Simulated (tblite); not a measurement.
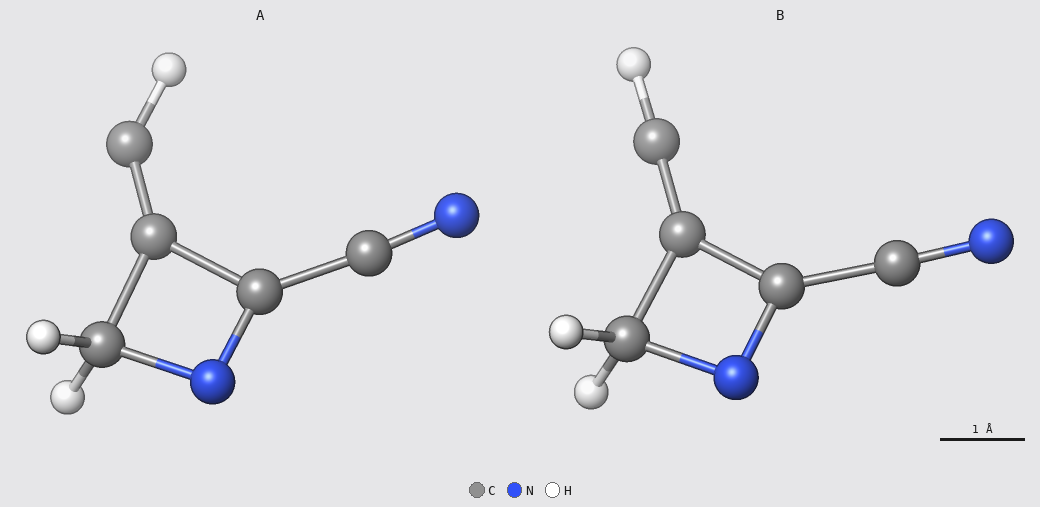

Two geometries of C₅H₃N₂ (multiplicity 2), drawn at one scale. One is the start of a relaxation, the other its converged end. Style: ball-and-stick. Shown at a tilt.

All numbers below come from GFN2-xTB geometry optimisation, gas phase (tblite). 

### Which geometry has the lower energy?

Structure A is the relaxed one. The energy falls by 0.285 eV in 36 geometry steps. An H atom moves most after the best rigid fit: 0.69 Å. Largest moves by element: H 0.69 Å, N 0.40 Å, C 0.17 Å. Near-neighbour distances that change, for instance: C–C 1.446 → 1.531 Å, C–C 1.420 → 1.396 Å, C–C 1.499 → 1.517 Å, C–N 1.167 → 1.149 Å. Bond angles that change, for instance: C–C–H 179.0° → 139.6°, N–C–C 124.0° → 133.6°, C–C–C 139.0° → 130.4°.

The GFN2-xTB geometry optimisation behind this (10 atoms in its input) took 0.1 s (wall time) on one thread of AMD EPYC 9R45, with a peak memory of 0.18 GiB. The host was shared with other jobs.
